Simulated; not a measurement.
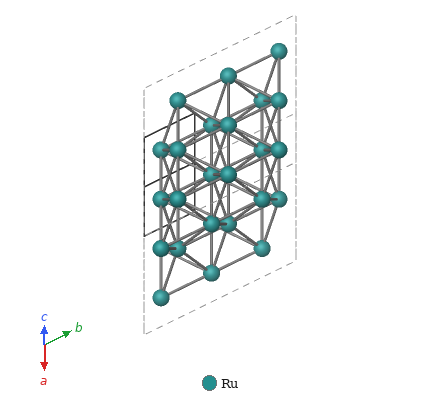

Ru (P6_3/mmc, No. 194): the input geometry of a calculation.

```
Ru
1.0
     2.70210    0.00000    0.00000
    -1.35105    2.34009    0.00000
     0.00000    0.00000    4.26671
Ru
2
Cartesian
  0.0000 1.5601 3.2000
  1.3511 0.7800 1.0667
```

Q: What will a HAADF-like image along [101] show? Simulated incoherent Z contrast: every atom adds Z^1.7 spread by a probe of 0.50 Å full width; channelling and multiple scattering are left out. The probe carries 15 % of its weight in a tail 2.5 times as wide. Shot noise was added.

A: The columns repeat on a centred rectangular net of 2.28 × 4.68 Å (plane group c2mm). All columns are alike (Ru). The shortest distance between visible columns is 0.78 Å in projection. Along the beam the structure repeats every 5.05 Å (by the cell; the image doesn't show it).

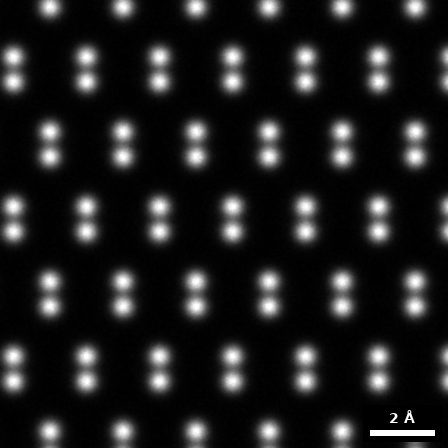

The simulated image.

A run of the r2SCAN single point behind this (2 atoms in its input) took 21 s on 2 threads (processor not recorded). The program was a development build.
